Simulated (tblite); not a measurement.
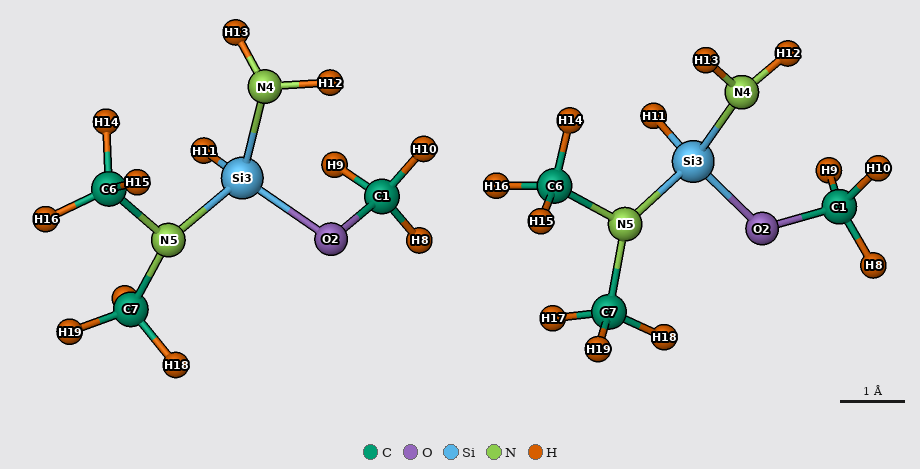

Two geometries of C3H12N2OSi, drawn at one scale. One is the start of a relaxation, the other its converged end. The picture is a ball-and-stick view, seen at a tilt.

Method: GFN2-xTB geometry optimisation, gas phase in tblite. 

Which geometry has the lower energy?

The right one is the relaxed one. The atom that moves furthest after the best rigid fit is H19 (1.32 Å). Largest moves by element: H 1.32 Å, O 0.68 Å, C 0.37 Å, Si 0.31 Å, N 0.28 Å. Near-neighbour distances that change, for instance: O2–Si3 1.704 → 1.624 Å, Si3–N5 1.783 → 1.711 Å, Si3–N4 1.794 → 1.728 Å, C7–H18 1.127 → 1.084 Å. Bond angles that change, for instance: C1–O2–Si3 106.1° → 125.3°, Si3–N4–H12 109.2° → 118.1°, O2–C1–H9 103.6° → 110.9°. Groups turn about N5–C6 by about 60°, Si3–N4 by about 55°, N5–C7 by about 50°. The energy falls by 1.100 eV in 153 geometry steps. Cost: 0.9 s on 1 thread of Arm Neoverse V2, with other jobs on the host.
